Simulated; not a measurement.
# Band structure of H-GeGe-H chair monolayer

H-GeGe-H chair monolayer, with a = 4.043 Å in the plane. These bands were computed with PBE (a plane-wave cutoff of 420 eV and 12 × 12 × 1 k-points). Zero is the top of the valence band.

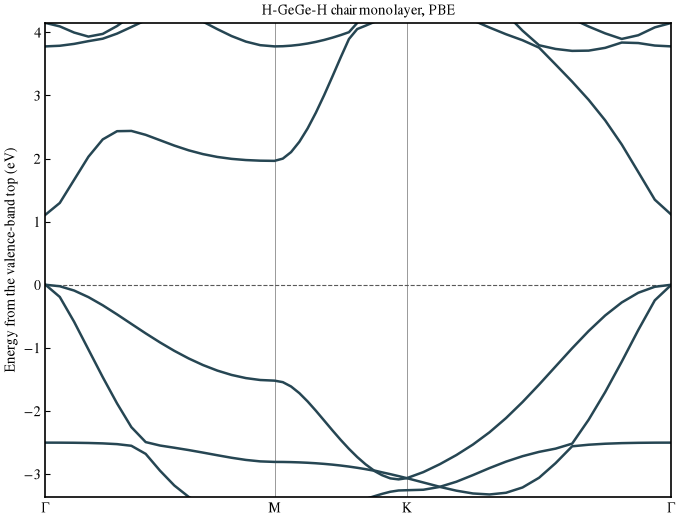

Both band edges lie at Γ on this path. The smallest gap on the path, 1.11 eV, is a vertical one to within 0.01 eV. Gaps from PBE tend to fall short of measured ones, often by a third or more. The run leaves out spin–orbit coupling, which splits some of these bands by up to a few tenths of an eV.

Measured cost: 22 s on 2 threads of Arm Neoverse N1, shared host (SCF, bands and DOS, PBE-D3(BJ), GeH, 4 atoms, k-mesh 12×12×1, cutoff 420 eV).
